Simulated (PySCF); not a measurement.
```xyz
4
charge 0, multiplicity 1
Sc    0.0777   -0.1608   -0.3343
O     1.5379    0.1492    0.4356
O    -1.6255    0.2641    0.4324
H    -2.0385    0.6440    1.2046
```

The geometry was computed by an optimisation with PBE0/def2-TZVP.

Work out the structure from the coordinates.

Formula HO₂Sc. This geometry has Cs symmetry. All atoms lie on one plane. Coordination: 1 Sc bent; 1 O bent.

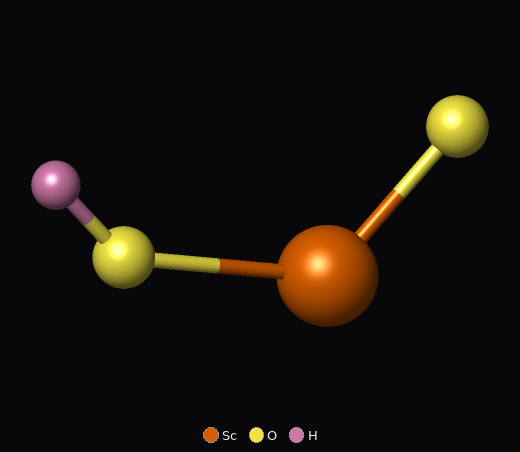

The search tried a few shapes and spins; others may lie lower.

Timing: the calculation behind this (4 atoms in its input) took 86 s on 4 threads (processor not recorded).
